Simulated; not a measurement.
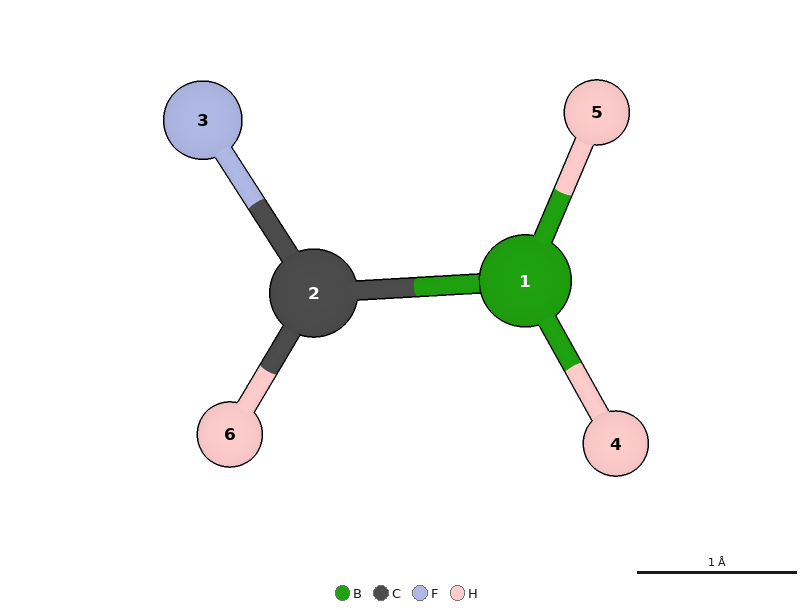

State: neutral, doublet. The computed structure is the end point of a PBE0-D4/def2-TZVP optimisation. No frequency run is at hand to confirm it as a minimum.

Which atoms are bonded, and how long are the bonds?

```tsv
bond	length (Å)	order
B1–C2	1.508	single
B1–H4	1.194	single
B1–H5	1.193	single
C2–F3	1.325	single
C2–H6	1.089	single
```

Cost: the PBE0-D4/def2-TZVP relaxation behind this (6 atoms in its input) needed 12 s (wall time) on 2 threads of Arm Neoverse V2. The host was shared with other jobs. The program was a development build.
